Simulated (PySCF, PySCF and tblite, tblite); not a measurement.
# C₁₁H₈F₂S₂: conformers and averaged spectra

Which conformers does C₁₁H₈F₂S₂ (`C=Cc1sc(-c2cc(C)cs2)c(F)c1F`) populate, and what do their averaged NMR parameters look like?

Programs: PySCF 2.14.0 with density-fitted response routines of our own, and tblite 0.8.0. All values are computed, except where a source is named. Atoms count from 0 throughout.

### Step 1. The starting structure

23 atoms, charge 0, multiplicity 1; geometry from: MMFF94s geometry.

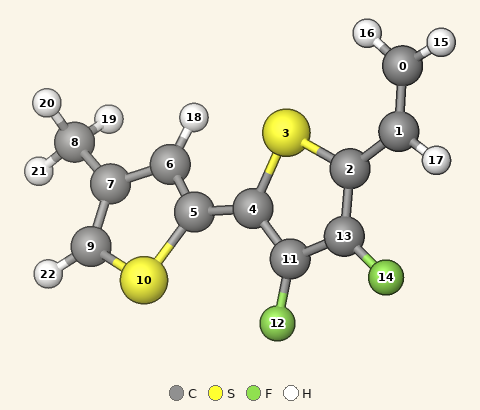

The starting geometry (carbon grey, sulfur yellow, fluorine green, hydrogen white), atoms numbered.

### Step 2. GFN2-xTB relaxation, conformer 1

The job: settings as JSON, then the geometry in Å.

```
{"job": {"xc": "GFN2-xTB", "basis": "xTB", "kind": "relax"}, "charge": 0, "multiplicity": 1}
C      4.547500     1.057000    -0.716500
C      4.186800     0.013800     0.028900
C      2.859900    -0.353500     0.375800
S      1.453400     0.520900    -0.167800
C      0.350800    -0.535900     0.660100
C     -1.082200    -0.316300     0.591100
C     -1.791700     0.379000    -0.374200
C     -3.199200     0.417100    -0.120700
C     -4.190800     1.087500    -1.007700
C     -3.516700    -0.259700     1.044700
S     -2.139100    -0.915600     1.803900
C      1.049700    -1.524600     1.309300
F      0.482200    -2.505000     2.031400
C      2.450300    -1.416400     1.147100
F      3.304500    -2.272800     1.709100
H      5.585000     1.259100    -0.905700
H      3.827200     1.753800    -1.149500
H      4.983400    -0.630300     0.433200
H     -1.331600     0.843900    -1.228400
H     -3.982700     0.871600    -2.054700
H     -4.151500     2.181400    -0.861700
H     -5.217400     0.762500    -0.789500
H     -4.482300    -0.390800     1.498200
```

Run with:

```console
$ OMP_NUM_THREADS=1 python ens_run.py task.json out
```

One launch serves the whole session.

Standard output:

```text
step      E/eV     max force
  0   -1184.82814    1.059
  1   -1184.87404    0.471
  2   -1184.88285    0.172
  3   -1184.88852    0.153
  4   -1184.89354    0.207
  5   -1184.89701    0.137
  6   -1184.89987    0.115
  7   -1184.90264    0.126
  8   -1184.90499    0.117
  9   -1184.90648    0.082
 10   -1184.90736    0.060
 11   -1184.90802    0.056
 12   -1184.90857    0.060
 13   -1184.90899    0.047
 14   -1184.90935    0.047
 15   -1184.90971    0.052
 16   -1184.91009    0.041
 17   -1184.91048    0.047
 18   -1184.91092    0.051
 19   -1184.91141    0.054
 20   -1184.91197    0.063
 21   -1184.91256    0.065
 22   -1184.91323    0.067
 23   -1184.91408    0.069
 24   -1184.91517    0.092
 25   -1184.91638    0.094
 26   -1184.91756    0.063
 27   -1184.91864    0.092
 28   -1184.91962    0.098
 29   -1184.92053    0.069
 30   -1184.92143    0.064
 31   -1184.92233    0.066
 32   -1184.92323    0.099
 33   -1184.92407    0.093
 34   -1184.92486    0.052
 35   -1184.92563    0.052
 36   -1184.92637    0.064
 37   -1184.92705    0.083
 38   -1184.92777    0.079
 39   -1184.92868    0.077
 40   -1184.92983    0.105
 41   -1184.93113    0.086
 42   -1184.93214    0.070
 43   -1184.93292    0.061
 44   -1184.93345    0.058
 45   -1184.93421    0.065
 46   -1184.93463    0.063
 47   -1184.93521    0.046
 48   -1184.93563    0.041
 49   -1184.93604    0.047
 50   -1184.93640    0.049
 51   -1184.93675    0.054
 52   -1184.93708    0.045
 53   -1184.93741    0.048
 54   -1184.93777    0.042
 55   -1184.93820    0.052
 56   -1184.93865    0.049
 57   -1184.93899    0.037
 58   -1184.93899    0.037
 59   -1184.93911    0.028
 60   -1184.93930    0.022
 61   -1184.93937    0.021
 62   -1184.93951    0.023
 63   -1184.93959    0.025
 64   -1184.93968    0.026
 65   -1184.93976    0.024
 66   -1184.93986    0.021
 67   -1184.93996    0.021
 68   -1184.94006    0.021
 69   -1184.94018    0.026
 70   -1184.94033    0.033
 71   -1184.94050    0.035
 72   -1184.94066    0.030
 73   -1184.94082    0.029
 74   -1184.94101    0.037
 75   -1184.94126    0.042
 76   -1184.94154    0.045
 77   -1184.94175    0.035
 78   -1184.94190    0.031
 79   -1184.94201    0.026
 80   -1184.94212    0.024
 81   -1184.94223    0.021
 82   -1184.94231    0.022
 83   -1184.94237    0.019
 84   -1184.94241    0.016
 85   -1184.94245    0.013
 86   -1184.94248    0.016
 87   -1184.94251    0.015
 88   -1184.94253    0.010
 89   -1184.94255    0.010
 90   -1184.94258    0.014
 91   -1184.94260    0.016
 92   -1184.94262    0.012
 93   -1184.94264    0.010
 94   -1184.94266    0.007
 95   -1184.94267    0.007
 96   -1184.94268    0.007
 97   -1184.94269    0.007
 98   -1184.94270    0.006
 99   -1184.94271    0.007
100   -1184.94273    0.010
101   -1184.94274    0.010
102   -1184.94275    0.007
103   -1184.94276    0.008
104   -1184.94277    0.009
105   -1184.94280    0.012
106   -1184.94283    0.012
107   -1184.94286    0.015
108   -1184.94290    0.015
109   -1184.94294    0.015
110   -1184.94297    0.011
111   -1184.94300    0.010
112   -1184.94302    0.012
113   -1184.94304    0.013
114   -1184.94307    0.014
115   -1184.94309    0.013
116   -1184.94311    0.008
117   -1184.94312    0.009
118   -1184.94314    0.009
119   -1184.94315    0.010
120   -1184.94317    0.009
121   -1184.94319    0.007
122   -1184.94320    0.008
123   -1184.94321    0.008
124   -1184.94323    0.009
125   -1184.94324    0.009
126   -1184.94326    0.008
127   -1184.94327    0.008
128   -1184.94328    0.011
129   -1184.94330    0.009
130   -1184.94331    0.007
131   -1184.94332    0.006
132   -1184.94333    0.008
133   -1184.94334    0.007
134   -1184.94334    0.005
135   -1184.94335    0.004
136   -1184.94335    0.004
```

Wall time 1.5 s (1 thread of Arm Neoverse V2, shared host).

The energy fell by 0.115 eV, and the atoms moved 0.28 Å (root mean square).

**GFN2-xTB relaxation, conformer 2**

The job: settings as JSON, then the geometry in Å.

```
{"job": {"xc": "GFN2-xTB", "basis": "xTB", "kind": "relax"}, "charge": 0, "multiplicity": 1}
C      5.007800    -1.002800     0.051300
C      4.359500     0.119500     0.426000
C      2.956100     0.282500     0.447400
S      1.819900    -0.918500    -0.051200
C      0.436600     0.056500     0.271800
C     -0.929300    -0.394600     0.044100
C     -2.086400     0.331100     0.262100
C     -3.281800    -0.388400    -0.040000
C     -4.658100     0.159400     0.107700
C     -2.992900    -1.661900    -0.491000
S     -1.314700    -1.965000    -0.543300
C      0.848900     1.283900     0.731600
F      0.016400     2.287900     1.073800
C      2.253000     1.410600     0.826300
F      2.845600     2.540300     1.263900
H      6.081700    -1.040800     0.090700
H      4.492800    -1.890500    -0.291000
H      4.964200     0.954800     0.768100
H     -2.095300     1.349100     0.643700
H     -4.859600     0.397700     1.163100
H     -5.425400    -0.541500    -0.231800
H     -4.770000     1.083700    -0.478500
H     -3.673800    -2.425700    -0.791300
```

Standard output:

```text
step      E/eV     max force
  0   -1184.83577    1.650
  1   -1184.89331    0.983
  2   -1184.90997    0.247
  3   -1184.91413    0.177
  4   -1184.91941    0.208
  5   -1184.92440    0.165
  6   -1184.92717    0.134
  7   -1184.92988    0.116
  8   -1184.93194    0.112
  9   -1184.93332    0.067
 10   -1184.93416    0.060
 11   -1184.93479    0.050
 12   -1184.93526    0.052
 13   -1184.93557    0.032
 14   -1184.93557    0.032
 15   -1184.93570    0.027
 16   -1184.93593    0.021
 17   -1184.93601    0.022
 18   -1184.93615    0.025
 19   -1184.93629    0.028
 20   -1184.93641    0.023
 21   -1184.93653    0.027
 22   -1184.93665    0.030
 23   -1184.93678    0.031
 24   -1184.93692    0.030
 25   -1184.93708    0.030
 26   -1184.93728    0.033
 27   -1184.93752    0.038
 28   -1184.93775    0.040
 29   -1184.93791    0.022
 30   -1184.93803    0.022
 31   -1184.93813    0.023
 32   -1184.93823    0.029
 33   -1184.93832    0.018
 34   -1184.93839    0.019
 35   -1184.93846    0.025
 36   -1184.93856    0.040
 37   -1184.93866    0.041
 38   -1184.93875    0.024
 39   -1184.93880    0.015
 40   -1184.93884    0.015
 41   -1184.93889    0.021
 42   -1184.93894    0.022
 43   -1184.93898    0.016
 44   -1184.93901    0.015
 45   -1184.93904    0.013
 46   -1184.93906    0.010
 47   -1184.93908    0.012
 48   -1184.93910    0.011
 49   -1184.93912    0.008
 50   -1184.93914    0.007
 51   -1184.93916    0.010
 52   -1184.93917    0.010
 53   -1184.93919    0.010
 54   -1184.93920    0.010
 55   -1184.93921    0.008
 56   -1184.93922    0.009
 57   -1184.93923    0.007
 58   -1184.93924    0.007
 59   -1184.93925    0.006
 60   -1184.93926    0.006
 61   -1184.93927    0.006
 62   -1184.93927    0.006
 63   -1184.93927    0.006
 64   -1184.93928    0.005
 65   -1184.93928    0.004
```

Wall time 0.71 s (1 thread of Arm Neoverse V2, shared host).

The energy fell by 0.104 eV, and the atoms moved 0.06 Å (root mean square).

### Step 3. GFN2-xTB relaxation, conformer 3

The job: settings as JSON, then the geometry in Å.

```
{"job": {"xc": "GFN2-xTB", "basis": "xTB", "kind": "relax"}, "charge": 0, "multiplicity": 1}
C      5.118900    -0.965500     0.055900
C      3.830400    -1.365800     0.050300
C      2.740100    -0.473600     0.111300
S      1.128100    -1.118100     0.093900
C      0.371600     0.419300     0.182200
C     -1.072600     0.553400     0.206000
C     -2.014800    -0.345200    -0.249500
C     -3.361700     0.093500    -0.046400
C     -4.566900    -0.694200    -0.455300
C     -3.398600     1.327400     0.557800
S     -1.837100     1.935100     0.876200
C      1.332400     1.401100     0.198100
F      1.067000     2.720800     0.245100
C      2.655700     0.905600     0.157000
F      3.717800     1.725800     0.174000
H      5.912400    -1.689900     0.031900
H      5.404800     0.084500     0.093400
H      3.635000    -2.445600     0.024900
H     -1.762400    -1.290800    -0.705200
H     -4.436400    -1.750800    -0.215600
H     -4.742800    -0.585800    -1.529300
H     -5.468900    -0.336200     0.066400
H     -4.256600     1.921900     0.836800
```

Standard output:

```text
step      E/eV     max force
  0   -1184.76473    1.882
  1   -1184.82354    0.970
  2   -1184.83942    0.418
  3   -1184.84828    0.222
  4   -1184.85687    0.181
  5   -1184.86114    0.138
  6   -1184.86350    0.080
  7   -1184.86518    0.101
  8   -1184.86643    0.100
  9   -1184.86752    0.070
 10   -1184.86838    0.051
 11   -1184.86897    0.046
 12   -1184.86941    0.052
 13   -1184.86985    0.041
 14   -1184.87030    0.047
 15   -1184.87068    0.044
 16   -1184.87097    0.048
 17   -1184.87125    0.055
 18   -1184.87160    0.046
 19   -1184.87201    0.048
 20   -1184.87246    0.053
 21   -1184.87301    0.076
 22   -1184.87373    0.091
 23   -1184.87467    0.075
 24   -1184.87567    0.070
 25   -1184.87647    0.052
 26   -1184.87706    0.049
 27   -1184.87761    0.059
 28   -1184.87822    0.067
 29   -1184.87896    0.069
 30   -1184.87985    0.073
 31   -1184.88091    0.074
 32   -1184.88209    0.095
 33   -1184.88329    0.091
 34   -1184.88443    0.068
 35   -1184.88548    0.061
 36   -1184.88648    0.079
 37   -1184.88740    0.076
 38   -1184.88826    0.063
 39   -1184.88912    0.056
 40   -1184.89007    0.070
 41   -1184.89103    0.095
 42   -1184.89208    0.081
 43   -1184.89326    0.073
 44   -1184.89419    0.062
 45   -1184.89501    0.065
 46   -1184.89572    0.080
 47   -1184.89651    0.092
 48   -1184.89760    0.089
 49   -1184.89878    0.076
 50   -1184.89965    0.071
 51   -1184.90023    0.044
 52   -1184.90057    0.034
 53   -1184.90057    0.034
 54   -1184.90069    0.026
 55   -1184.90090    0.029
 56   -1184.90097    0.028
 57   -1184.90110    0.028
 58   -1184.90120    0.031
 59   -1184.90128    0.022
 60   -1184.90138    0.022
 61   -1184.90150    0.030
 62   -1184.90162    0.031
 63   -1184.90172    0.023
 64   -1184.90181    0.021
 65   -1184.90189    0.021
 66   -1184.90195    0.016
 67   -1184.90200    0.017
 68   -1184.90204    0.014
 69   -1184.90208    0.014
 70   -1184.90212    0.017
 71   -1184.90215    0.014
 72   -1184.90219    0.013
 73   -1184.90222    0.012
 74   -1184.90225    0.017
 75   -1184.90230    0.015
 76   -1184.90234    0.017
 77   -1184.90238    0.020
 78   -1184.90243    0.020
 79   -1184.90248    0.020
 80   -1184.90254    0.020
 81   -1184.90261    0.020
 82   -1184.90266    0.016
 83   -1184.90271    0.016
 84   -1184.90276    0.017
 85   -1184.90283    0.022
 86   -1184.90291    0.022
 87   -1184.90300    0.021
 88   -1184.90309    0.018
 89   -1184.90317    0.017
 90   -1184.90323    0.013
 91   -1184.90328    0.014
 92   -1184.90333    0.015
 93   -1184.90339    0.018
 94   -1184.90349    0.024
 95   -1184.90361    0.026
 96   -1184.90373    0.022
 97   -1184.90382    0.018
 98   -1184.90390    0.019
 99   -1184.90397    0.020
100   -1184.90404    0.020
101   -1184.90408    0.028
102   -1184.90415    0.018
103   -1184.90420    0.014
104   -1184.90425    0.016
105   -1184.90430    0.017
106   -1184.90435    0.013
107   -1184.90438    0.011
108   -1184.90441    0.011
109   -1184.90444    0.014
110   -1184.90448    0.018
111   -1184.90452    0.019
112   -1184.90455    0.016
113   -1184.90459    0.014
114   -1184.90463    0.017
115   -1184.90467    0.023
116   -1184.90471    0.012
117   -1184.90473    0.012
118   -1184.90477    0.015
119   -1184.90480    0.018
120   -1184.90483    0.015
121   -1184.90487    0.014
122   -1184.90491    0.014
123   -1184.90495    0.020
124   -1184.90501    0.023
125   -1184.90507    0.019
126   -1184.90513    0.017
127   -1184.90519    0.023
128   -1184.90524    0.020
129   -1184.90528    0.025
130   -1184.90531    0.022
131   -1184.90533    0.012
132   -1184.90537    0.014
133   -1184.90541    0.017
134   -1184.90546    0.015
135   -1184.90549    0.014
136   -1184.90552    0.014
137   -1184.90556    0.015
138   -1184.90560    0.018
139   -1184.90562    0.009
140   -1184.90563    0.006
141   -1184.90564    0.008
142   -1184.90565    0.008
143   -1184.90567    0.007
144   -1184.90567    0.005
145   -1184.90568    0.004
```

Wall time 1.6 s (1 thread of Arm Neoverse V2, shared host).

Gain 0.141 eV; displacement 0.32 Å root mean square.

**GFN2-xTB relaxation, conformer 4**

The job: settings as JSON, then the geometry in Å.

```
{"job": {"xc": "GFN2-xTB", "basis": "xTB", "kind": "relax"}, "charge": 0, "multiplicity": 1}
C      5.189100    -1.124800    -0.173600
C      4.076100    -1.280800     0.563400
C      2.808200    -0.799700     0.189900
S      1.455000    -1.065300     1.233600
C      0.328900    -0.275400     0.219100
C     -1.081000    -0.131500     0.530200
C     -1.975400     0.748800    -0.054800
C     -3.300700     0.650600     0.479000
C     -4.450700     1.477000     0.021300
C     -3.372600    -0.320700     1.461800
S     -1.869500    -1.082900     1.725200
C      0.981900     0.188300    -0.904800
F      0.379600     0.859600    -1.894600
C      2.365500    -0.101700    -0.924100
F      3.155400     0.281600    -1.932200
H      5.181000    -0.605200    -1.114800
H      6.134500    -1.511900     0.172200
H      4.172200    -1.822800     1.518600
H     -1.701600     1.449700    -0.825200
H     -5.405200     1.058200     0.354800
H     -4.478200     1.552900    -1.068200
H     -4.372000     2.495300     0.428900
H     -4.225300    -0.612100     2.049000
```

Standard output:

```text
step      E/eV     max force
  0   -1184.77638    1.812
  1   -1184.84513    0.762
  2   -1184.86086    0.369
  3   -1184.86781    0.232
  4   -1184.87443    0.218
  5   -1184.87846    0.124
  6   -1184.88064    0.085
  7   -1184.88217    0.088
  8   -1184.88316    0.080
  9   -1184.88379    0.057
 10   -1184.88424    0.046
 11   -1184.88460    0.040
 12   -1184.88460    0.040
 13   -1184.88477    0.035
 14   -1184.88507    0.038
 15   -1184.88523    0.042
 16   -1184.88544    0.029
 17   -1184.88562    0.037
 18   -1184.88588    0.038
 19   -1184.88614    0.038
 20   -1184.88636    0.042
 21   -1184.88653    0.035
 22   -1184.88672    0.040
 23   -1184.88696    0.041
 24   -1184.88719    0.035
 25   -1184.88734    0.022
 26   -1184.88743    0.023
 27   -1184.88752    0.029
 28   -1184.88766    0.040
 29   -1184.88787    0.041
 30   -1184.88819    0.055
 31   -1184.88860    0.062
 32   -1184.88905    0.048
 33   -1184.88943    0.046
 34   -1184.88972    0.040
 35   -1184.88998    0.036
 36   -1184.89027    0.038
 37   -1184.89058    0.041
 38   -1184.89088    0.048
 39   -1184.89118    0.043
 40   -1184.89150    0.046
 41   -1184.89187    0.049
 42   -1184.89228    0.044
 43   -1184.89268    0.039
 44   -1184.89301    0.038
 45   -1184.89326    0.030
 46   -1184.89345    0.033
 47   -1184.89364    0.038
 48   -1184.89387    0.050
 49   -1184.89414    0.048
 50   -1184.89437    0.030
 51   -1184.89451    0.019
 52   -1184.89459    0.022
 53   -1184.89466    0.019
 54   -1184.89473    0.022
 55   -1184.89481    0.018
 56   -1184.89489    0.032
 57   -1184.89499    0.040
 58   -1184.89513    0.039
 59   -1184.89528    0.030
 60   -1184.89541    0.024
 61   -1184.89555    0.037
 62   -1184.89575    0.051
 63   -1184.89602    0.053
 64   -1184.89629    0.041
 65   -1184.89648    0.030
 66   -1184.89662    0.026
 67   -1184.89679    0.038
 68   -1184.89699    0.043
 69   -1184.89721    0.035
 70   -1184.89744    0.035
 71   -1184.89766    0.039
 72   -1184.89793    0.044
 73   -1184.89818    0.039
 74   -1184.89846    0.033
 75   -1184.89867    0.027
 76   -1184.89884    0.029
 77   -1184.89900    0.035
 78   -1184.89919    0.031
 79   -1184.89939    0.038
 80   -1184.89958    0.028
 81   -1184.89975    0.024
 82   -1184.89989    0.023
 83   -1184.90001    0.023
 84   -1184.90013    0.019
 85   -1184.90021    0.015
 86   -1184.90025    0.014
 87   -1184.90029    0.013
 88   -1184.90031    0.009
 89   -1184.90032    0.008
 90   -1184.90033    0.007
 91   -1184.90034    0.007
 92   -1184.90035    0.008
 93   -1184.90036    0.007
 94   -1184.90037    0.008
 95   -1184.90039    0.009
 96   -1184.90040    0.007
 97   -1184.90041    0.009
 98   -1184.90043    0.009
 99   -1184.90044    0.012
100   -1184.90045    0.010
101   -1184.90046    0.007
102   -1184.90047    0.005
103   -1184.90048    0.006
104   -1184.90048    0.006
105   -1184.90049    0.006
106   -1184.90050    0.006
107   -1184.90050    0.007
108   -1184.90051    0.007
109   -1184.90052    0.006
110   -1184.90053    0.006
111   -1184.90053    0.006
112   -1184.90054    0.008
113   -1184.90056    0.009
114   -1184.90058    0.009
115   -1184.90060    0.009
116   -1184.90062    0.008
117   -1184.90064    0.010
118   -1184.90066    0.010
119   -1184.90068    0.010
120   -1184.90069    0.008
121   -1184.90070    0.007
122   -1184.90071    0.007
123   -1184.90072    0.009
124   -1184.90073    0.009
125   -1184.90075    0.009
126   -1184.90076    0.007
127   -1184.90077    0.006
128   -1184.90078    0.006
129   -1184.90079    0.005
130   -1184.90079    0.004
```

Run time: 1.4 s. Hardware: 1 thread of Arm Neoverse V2, shared host.

Relaxing gained 0.124 eV and moved the atoms by 0.25 Å on average (rms).

(Part 1 of 4 ends here.)
